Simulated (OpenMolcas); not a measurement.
# NH (imidogen) at 6 levels

We compute a comparison of 6 runs (ROHF/3-21G, UHF/3-21G, UM06-2X/3-21G, USVWN5/3-21G, ROMP2/3-21G, ROCCSD(T)/3-21G) of NH (imidogen). 

The calculation is run with OpenMolcas 26.06.

## 1. The system as given

NH has 2 atoms, charge 0, and is taken as a triplet. SMILES: `[NH]`. The N1–H2 distance was set to 1.813 Å, away from the relaxed value.

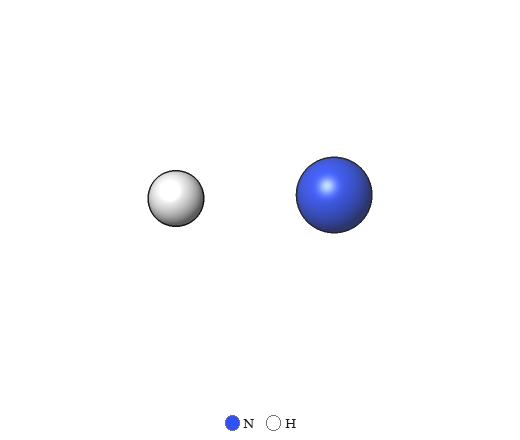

Viewed from a chosen angle; nitrogen blue, hydrogen white.

## 2. A single-point energy at ROHF/3-21G (run 1)

Contents of step1.input:

```
>>> EXPORT MOLCAS_PRINT=2
&GATEWAY
BASLIB = $CurrDir
COORD
2
angstrom
N        0.000000       0.000000      -0.777190
H        0.000000       0.000000       1.036210
BASIS = 3-21G
GROUP = NoSym
&SEWARD
&SCF
UHF
SPIN = 3
PRORBITALS = 1 1
&RASSCF
FILEORB = $Project.UnaOrb
SPIN = 3
NACTEL = 2 0 0
INACTIVE = 3
RAS2 = 2
OUTORBITALS = Canonical
ORBLISTING = Nothing
```

The basis set 3-21G is read from a file made from the Basis Set Exchange's data (not shown).

Run with:

```console
export MOLCAS_MEM=1860
pymolcas step1.input > step1.log
```

Standard output:

```text
--- Start Module: gateway ---
[...]
--- Stop Module: gateway /rc=_RC_ALL_IS_WELL_ ---
[...]
      Basis functions           11
[...]
--- Start Module: scf ---
[...]
       Convergence after  15 Iterations
[...]
::    Total SCF energy                                -54.6052431993
[...]
      Total spin, S                                     1.2413726365
[...]
--- Stop Module: scf /rc=_RC_ALL_IS_WELL_ ---
--- Start Module: rasscf ---
[...]
      Number of active orbitals                  2
[...]
      Spin quantum number                      1.0
[...]
      Active orbitals                            2
[...]
      Number of CSFs                             1
[...]
      Number of root(s) required                 1
[...]
      Convergence after  9 iterations
[...]
      printout of CI-coefficients larger than  0.05 for root  1
      energy=     -54.532074
      conf/sym  11     Coeff  Weight
             1  uu   1.00000 1.00000
      Natural orbitals and occupation numbers for root  1
      sym 1:   1.000000   1.000000
      ************************************************************************************************************************
      *                                                    Final results                                                     *
[...]
::    RASSCF root number  1 Total energy:    -54.53207376
[...]
      Total electronic charge=    8.000000
      Total            charge=   -0.000000
[...]
      Dipole Moment (debye):
      Origin of the operator (angstrom)=    0.0000    0.0000   -0.6554
                   X=  8.6030E-14               Y=  1.1592E-13               Z=  4.9300E-01           Total=  4.9300E-01
      Quadrupole Moment (debye*angstrom):
[...]
--- Stop Module: rasscf /rc=_RC_ALL_IS_WELL_ ---
[...]
```

It took 1.9 s on 1 thread of Arm Neoverse V2, shared host; peak memory 0.37 GiB.

## 3. The energy at UHF/3-21G (run 2)

Contents of job.inp:

```
* HN Hartree-Fock

&GATEWAY
 BasLib = $CurrDir
 Coord
 2
 angstrom
 N        0.000000       0.000000      -0.777190
 H        0.000000       0.000000       1.036210
 Basis = 3-21G
 Group = NoSym

&SEWARD

&SCF
 UHF
 Spin = 3
 Thresholds = 1e-10 1e-07 1e-07 1e-05
 PrOrbitals = 1 1
```

The basis set 3-21G is read from a file made from the Basis Set Exchange's data (not shown).

Run with:

```console
export MOLCAS_MEM=1860
pymolcas job.inp > job.log
```

Standard output:

```text
--- Start Module: gateway ---
[...]
--- Stop Module: gateway /rc=_RC_ALL_IS_WELL_ ---
--- Start Module: seward ---
[...]
      Basis functions           11
--- Stop Module: seward /rc=_RC_ALL_IS_WELL_ ---
--- Start Module: scf ---
[...]
       Convergence after  18 Iterations
[...]
::    Total SCF energy                                -54.6052431993
[...]
      Total spin, S                                     1.2413727360
[...]
      Total electronic charge=    8.000000
      Total            charge=   -0.000000
[...]
      Dipole Moment (debye):
      Origin of the operator (angstrom)=    0.0000    0.0000   -0.6554
                   X= -7.2799E-17               Y=  2.0977E-16               Z=  1.6351E-01           Total=  1.6351E-01
      Quadrupole Moment (debye*angstrom):
[...]
--- Stop Module: scf /rc=_RC_ALL_IS_WELL_ ---
[...]
```

Run time: 1.5 s. Hardware: 1 thread of Arm Neoverse V2, shared host; peak memory 0.37 GiB.

## 4. The energy at UM06-2X/3-21G (run 3)

Contents of job.input:

```
&gateway
 baslib=$CurrDir
 coord
 2
 angstrom
 N        0.000000       0.000000      -0.777190
 H        0.000000       0.000000       1.036210
 basis=3-21G
 group=NoSym

&seward
 gridinput
 Grid=UltraFine
 End of Grid

&scf
 uhf
 spin=3
 ksdft=M062X
 thresholds=1e-10 1e-07 1e-07 1e-05
 prorbitals=1 1
```

The basis set 3-21G is read from a file made from the Basis Set Exchange's data (not shown).

Run with:

```console
export MOLCAS_MEM=1860
pymolcas job.input > job.log
```

Standard output:

```text
--- Start Module: gateway ---
[...]
--- Stop Module: gateway /rc=_RC_ALL_IS_WELL_ ---
--- Start Module: seward ---
[...]
      Basis functions           11
--- Stop Module: seward /rc=_RC_ALL_IS_WELL_ ---
--- Start Module: scf ---
[...]
       Convergence after  18 Iterations
[...]
::    Total KS-DFT energy                             -54.8002490415
[...]
      Total spin, S                                     1.1494717194
[...]
      Total electronic charge=    8.000000
      Total            charge=   -0.000000
[...]
      Dipole Moment (debye):
      Origin of the operator (angstrom)=    0.0000    0.0000   -0.6554
                   X=  2.8050E-15               Y=  4.5845E-15               Z=  4.1531E-01           Total=  4.1531E-01
      Quadrupole Moment (debye*angstrom):
[...]
--- Stop Module: scf /rc=_RC_ALL_IS_WELL_ ---
[...]
```

It took 4.5 s on 1 thread of Arm Neoverse V2, shared host; peak memory 0.37 GiB.

Runs 4 to 5 aren't shown in full; the table further down has their settings and results.

## 5. A single-point energy at ROCCSD(T)/3-21G (run 6)

Contents of job.inp:

```
* HN CCSD(T)

&GATEWAY
  BASLIB
  $CurrDir
  COORD
  2
  angstrom
  N        0.000000       0.000000      -0.777190
  H        0.000000       0.000000       1.036210
  BASIS
  3-21G
  GROUP
  NoSym

&SEWARD

&SCF
  UHF
  SPIN
  3
  THRESHOLDS
  1e-10 1e-07 1e-07 1e-05
  PRORBITALS
  1 1

&RASSCF
  FILEORB
  $Project.UnaOrb
  SPIN
  3
  NACTEL
  2 0 0
  INACTIVE
  3
  RAS2
  2
  OUTORBITALS
  Canonical
  ORBLISTING
  Nothing

&MOTRA
  JOBIPH
  FROZEN
  1

&CCSDT
  CCT
  TRIPLES
  3
  ITERATIONS
  80
  ACCURACY
  1e-08
  EXTRAPOLATION
  5 4
```

The basis set 3-21G is read from a file made from the Basis Set Exchange's data (not shown).

Run with:

```console
export MOLCAS_MEM=1860
pymolcas job.inp > job.log
```

Standard output:

```text
--- Start Module: gateway ---
[...]
--- Stop Module: gateway /rc=_RC_ALL_IS_WELL_ ---
[...]
      Basis functions           11
[...]
       Convergence after  18 Iterations
[...]
::    Total SCF energy                                -54.6052431993
[...]
      Total spin, S                                     1.2413727360
[...]
      Number of active orbitals                  2
[...]
      Spin quantum number                      1.0
[...]
      Active orbitals                            2
[...]
      Number of CSFs                             1
[...]
      Number of root(s) required                 1
[...]
      Convergence after  9 iterations
[...]
      printout of CI-coefficients larger than  0.05 for root  1
      energy=     -54.532074
      conf/sym  11     Coeff  Weight
             1  uu   1.00000 1.00000
      Natural orbitals and occupation numbers for root  1
      sym 1:   1.000000   1.000000
      ************************************************************************************************************************
      *                                                    Final results                                                     *
[...]
::    RASSCF root number  1 Total energy:    -54.53207376
[...]
      Total electronic charge=    8.000000
      Total            charge=   -0.000000
[...]
      Dipole Moment (debye):
      Origin of the operator (angstrom)=    0.0000    0.0000   -0.6554
                   X=  9.0175E-14               Y=  1.1554E-13               Z=  4.9300E-01           Total=  4.9300E-01
      Quadrupole Moment (debye*angstrom):
[...]
--- Start Module: motra ---
[...]
      *** WARNING: Default frozen orbitals is overwritten by user input.
      *** Default values:   1
[...]
--- Stop Module: motra /rc=_RC_ALL_IS_WELL_ ---
--- Start Module: ccsdt ---
[...]
      Convergence after                    24  Iterations
      Total energy (diff) :     -54.65514331       0.00000000
[...]
 METHOD                       : CCSD+T(CCSD)+<T3(1)WT1>+<T3(1)UT2> = CCSD(T)
[...]
       CCSD     =       -54.6551433142103
[...]
--- Stop Module: ccsdt /rc=_RC_ALL_IS_WELL_ ---
[...]
```

Wall time 2.1 s (1 thread of Arm Neoverse V2, shared host); peak memory 0.37 GiB.

## 6. Overview of the runs

| run | level | SCF convergence threshold | integration grid | energy (Eh) | dipole moment (D) | wall time |
| --- | --- | --- | --- | --- | --- | --- |
| 1 | ROHF/3-21G | – | – | -54.532074 | 0.49 | 1.9 s |
| 2 | UHF/3-21G | 1e-10 | – | -54.605243 | 0.16 | 1.5 s |
| 3 | UM06-2X/3-21G | 1e-10 | UltraFine | -54.800249 | 0.42 | 4.5 s |
| 4 | USVWN5/3-21G | 1e-10 | UltraFine | -54.351512 | 0.59 | 3 s |
| 5 | ROMP2/3-21G | 1e-10 | – | -54.616850 | – | 2.1 s |
| 6 | ROCCSD(T)/3-21G | 1e-10 | – | -54.658017 | – | 2.1 s |

## 7. What came out

```
             quantity         value
  run 6: total energy  -54.65802 Eh
run 6: (T) correction     -2.87 mEh
```

In words: Over runs 1, 2, 3, 4 the dipole moment (its size) runs from 0.16 D (UHF/3-21G) to 0.59 D (USVWN5/3-21G). Totals of different functionals can't be ranked against each other. Spin contamination of the reference: run 2 ⟨S²⟩ = 2.78, run 3 ⟨S²⟩ = 2.47, run 4 ⟨S²⟩ = 2.20. Where it is this large, the reference is a mixture of spin states, and values that rest on it are in doubt. All runs together took 15 s, the longest 4.5 s.
